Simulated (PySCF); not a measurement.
# Run report: C7H7NO2Si, NMR shielding calculation

System: C7H7NO2Si, SMILES Cc1cc([SiH3])oc(=O)c1C#N.
Method: GIAO BLYP/pcSseg-1 NMR shielding, non-relativistic, IEF-PCM tetrahydrofuran (PySCF 2.14.0).

The geometry comes from this level: GFN1-xTB. Figures and captions count atoms from 1; the log counts them from 0 in places.

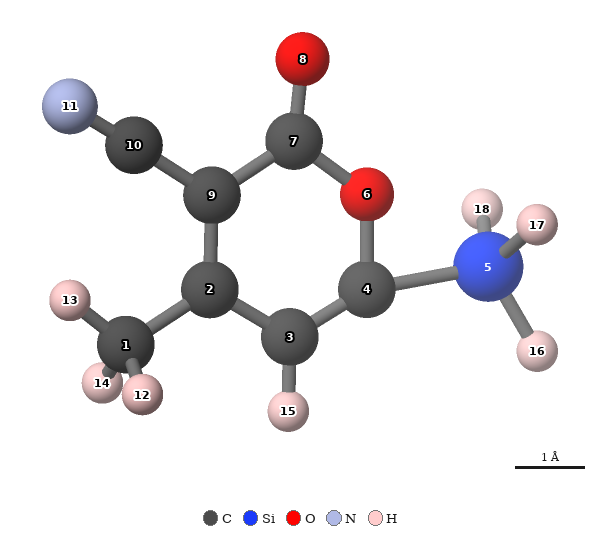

Fig. 1: The input geometry (ball-and-stick view, seen at a tilt; atoms are numbered from 1 in the order of the input). Bond lengths as drawn: C–C 1.35 to 1.50 Å, C–H 1.08 to 1.09 Å, C–N 1.15 Å, C–O 1.20 to 1.38 Å, C–Si 1.88 Å and H–Si 1.44 to 1.46 Å.

The input:
```
{"job": {"xc": "BLYP", "basis": "pcSseg-1", "solvent": "tetrahydrofuran", "kind": "nmr", "pop": false}, "charge": 0, "multiplicity": 1}
C     -2.414432    -1.022690     0.392656
C     -1.082369    -0.353852     0.242802
C      0.099777    -1.136704     0.406411
C      1.318430    -0.564744     0.277644
Si     3.194821    -0.410151     0.235645
O      1.401147     0.782475    -0.013505
C      0.330214     1.641130    -0.193670
O      0.528321     2.794325    -0.443145
C     -0.971063     0.983490    -0.045957
C     -2.122269     1.800448    -0.216659
N     -3.069776     2.440245    -0.350001
H     -2.497559    -1.462965     1.387650
H     -3.232157    -0.318447     0.246979
H     -2.506899    -1.830040    -0.335663
H      0.015154    -2.191346     0.634307
H      3.872273    -1.678403     0.507385
H      3.569497     0.523735     1.272320
H      3.558131     0.009812    -1.098110
```

The first line tells a small driver script what to run in PySCF; the rest is the geometry in Å.

Launch command:
```bash
OMP_NUM_THREADS=1 python <driver script> task.json out
```

Log:
```
coarse grid: 16800 points
cycle   1  E = -765.0534502122  dE =  1.748e+00  |g| = 1.125e+00  |ddm| = 4.512e+00
cycle   2  E = -762.2815424096  dE =  2.772e+00  |g| = 3.053e+00  |ddm| = 4.317e+00
cycle   3  E = -765.0016821595  dE = -2.720e+00  |g| = 1.093e+00  |ddm| = 4.010e+00
cycle   4  E = -765.2711725582  dE = -2.695e-01  |g| = 3.036e-01  |ddm| = 9.225e-01
cycle   5  E = -765.2709613665  dE =  2.112e-04  |g| = 3.132e-01  |ddm| = 3.801e-01
cycle   6  E = -765.2892810460  dE = -1.832e-02  |g| = 1.211e-01  |ddm| = 3.241e-01
cycle   7  E = -765.2924338160  dE = -3.153e-03  |g| = 4.225e-02  |ddm| = 1.278e-01
cycle   8  E = -765.2927507128  dE = -3.169e-04  |g| = 1.827e-02  |ddm| = 4.752e-02
cycle   9  E = -765.2928220498  dE = -7.134e-05  |g| = 6.172e-03  |ddm| = 2.028e-02
cycle  10  E = -765.2928278688  dE = -5.819e-06  |g| = 3.772e-03  |ddm| = 7.855e-03
cycle  11  E = -765.2928312212  dE = -3.352e-06  |g| = 8.468e-04  |ddm| = 3.695e-03
final grid: 161400 points
cycle  12  E = -765.4201354544  dE = -5.350e-05  |g| = 9.660e-03  |ddm| = 5.277e-02
cycle  13  E = -765.4200792924  dE =  5.616e-05  |g| = 1.950e-02  |ddm| = 2.321e-02
cycle  14  E = -765.4201516194  dE = -7.233e-05  |g| = 3.760e-03  |ddm| = 1.839e-02
cycle  15  E = -765.4201544565  dE = -2.837e-06  |g| = 1.166e-03  |ddm| = 4.011e-03
cycle  16  E = -765.4201547280  dE = -2.715e-07  |g| = 3.807e-04  |ddm| = 1.130e-03
cycle  17  E = -765.4201547553  dE = -2.730e-08  |g| = 1.602e-04  |ddm| = 3.790e-04
cycle  18  E = -765.4201547609  dE = -5.580e-09  |g| = 4.918e-05  |ddm| = 1.728e-04
cycle  19  E = -765.4201547615  dE = -6.264e-10  |g| = 1.285e-05  |ddm| = 5.146e-05
```

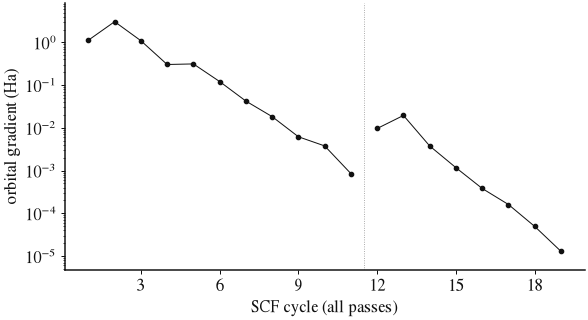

Fig. 2: Convergence of the self-consistent field: orbital gradient against the SCF cycle. The dotted line marks the change from a coarse to the final integration grid. The first 11 cycles use a coarse grid, the final grid takes over at cycle 12, and the field converges after 19 cycles in all.

```
converged SCF energy = -765.4201547615

GIAO shielding tensors (ppm)
atom      isotropic    diamagn.    paramagn.     s11        s22        s33       span
  0 C      151.205     245.578     -94.373    138.946    139.848    174.820     35.875
  1 C        4.692     258.248    -253.556   -106.493    -34.907    155.476    261.970
  2 C       56.725     254.916    -198.191    -46.750     57.051    159.872    206.621
  3 C       -5.107     252.078    -257.185    -99.274    -10.803     94.755    194.029
  4 Si     420.760     880.024    -459.264    384.654    425.677    451.950     67.295
  5 O      -16.090     407.325    -423.414   -238.681    -29.697    220.108    458.789
  6 C       17.168     244.223    -227.055    -79.233     63.614     67.124    146.357
  7 O      -53.747     398.905    -452.652   -276.994   -157.541    273.294    550.288
  8 C       75.105     263.382    -188.277      4.315     99.682    121.318    117.003
  9 C       57.395     258.682    -201.287    -56.266    -51.829    280.279    336.545
 10 N      -54.208     345.667    -399.875   -210.594   -167.826    215.795    426.390
 11 H       29.139      27.062       2.078     25.470     27.425     34.523      9.053
 12 H       28.941      29.503      -0.561     24.110     29.827     32.887      8.778
 13 H       29.137      27.665       1.472     25.477     27.411     34.523      9.046
 14 H       24.778      32.161      -7.383     22.797     23.231     28.307      5.509
 15 H       27.672      28.210      -0.538     23.929     25.980     33.109      9.180
 16 H       27.247      29.340      -2.093     23.704     26.680     31.356      7.652
 17 H       27.247      29.531      -2.283     23.710     26.675     31.357      7.647
```

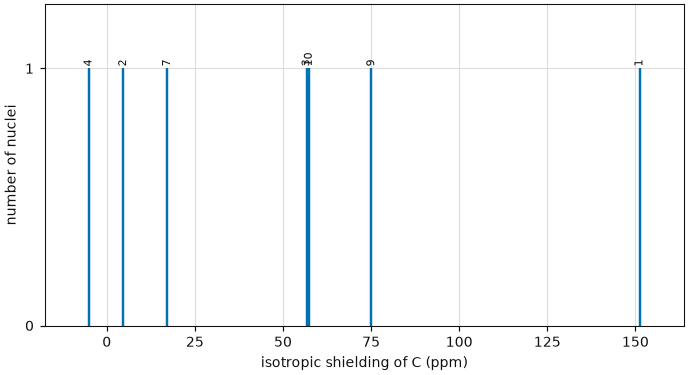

Fig. 3: Isotropic shieldings of the carbon nuclei in this fixed geometry, labelled by atom number; shielding grows to the right, so chemical shift grows to the left. The least shielded is C4 (−5.1 ppm), the most shielded C1 (151.2 ppm).

Key numbers:

```json
{"quantity": "outcome", "value": "converged"}
{"quantity": "total energy", "value": "−765.420155 hartree"}
{"quantity": "HOMO", "value": "−6.32 eV"}
{"quantity": "LUMO", "value": "−3.21 eV"}
{"quantity": "dipole moment", "value": "8.36 D"}
{"quantity": "isotropic shielding, C", "value": "−5.1 to 151.2 ppm"}
{"quantity": "isotropic shielding, Si", "value": "420.8 ppm"}
{"quantity": "isotropic shielding, O", "value": "−53.7 to −16.1 ppm"}
{"quantity": "isotropic shielding, N", "value": "−54.2 ppm"}
{"quantity": "isotropic shielding, H", "value": "24.8 to 29.1 ppm"}
{"quantity": "hardware", "value": "1 CPU thread, shared host"}
{"quantity": "wall time", "value": "47 s"}
{"quantity": "peak memory", "value": "0.98 GiB"}
```

Hardware used: one thread of Intel Xeon at 2.8 GHz. The machine was shared with other jobs.
